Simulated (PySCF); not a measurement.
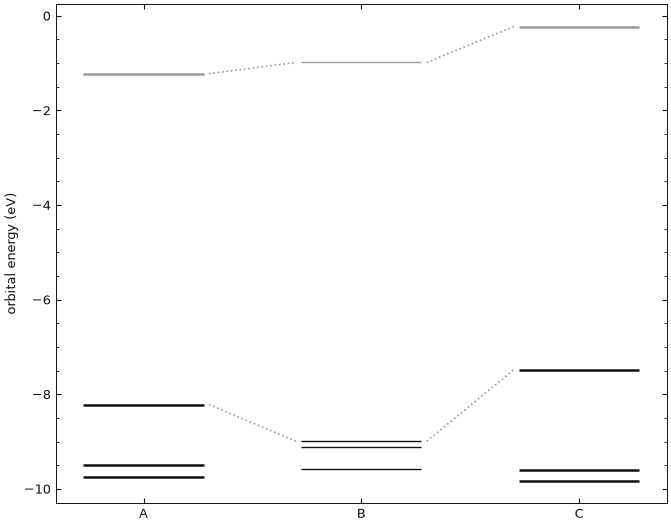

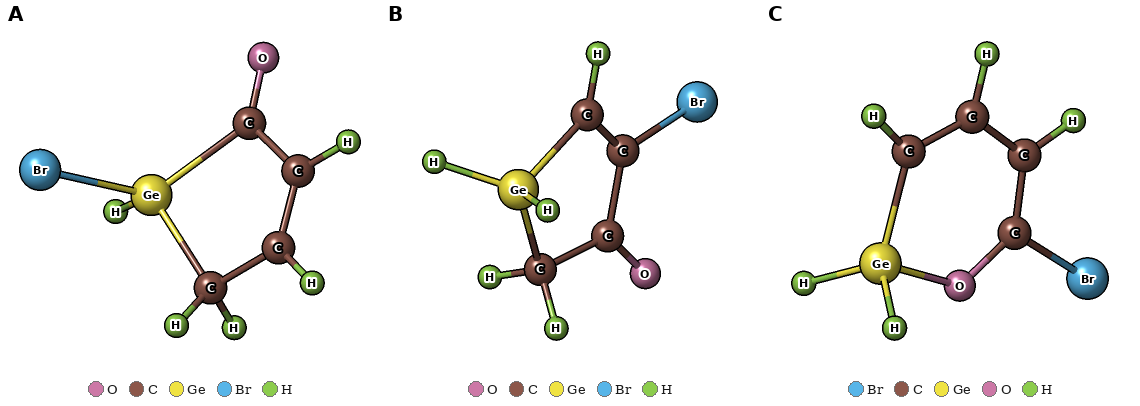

Related molecules: A is C₄H₅BrGeO, SMILES O=[C]1C=C[CH2][Ge@H]1[Br], singlet; B is C₄H₅BrGeO, SMILES O=C1[CH2][GeH2][CH]=C1Br, singlet; C is C₄H₅BrGeO, SMILES BrC1=CC=[CH][GeH2][O]1, singlet. Frontier orbital energies, CAM-B3LYP/def2-SVPD with PySCF 2.14.0, at a GFN2-xTB geometry (no frequency check); drawn are at most three filled levels and, in grey, the LUMO with any level within 0.03 eV of it; dotted lines join the HOMOs and the LUMOs.

Question: What does the change do to the frontier levels?

Answer: From A to B the HOMO falls by 0.78 eV and the LUMO rises by 0.24 eV, so the separation goes from 6.99 to 8.01 eV. From A to C the HOMO rises by 0.74 eV and the LUMO rises by 1.00 eV, so the separation goes from 6.99 to 7.25 eV.

Caveats, for all or some of the runs: spin-orbit coupling is left out, and with Br it can shift these levels and split any degenerate set; the tight-binding geometry is rougher than a DFT one and adds to the error.

Run times: 3 timed runs behind this (TDDFT CAM-B3LYP/def2-SVPD; inputs of 12 atoms) took 2 to 2.1 min of wall time each, on one thread of Arm Neoverse N1. The hosts were shared, so the times are rough.
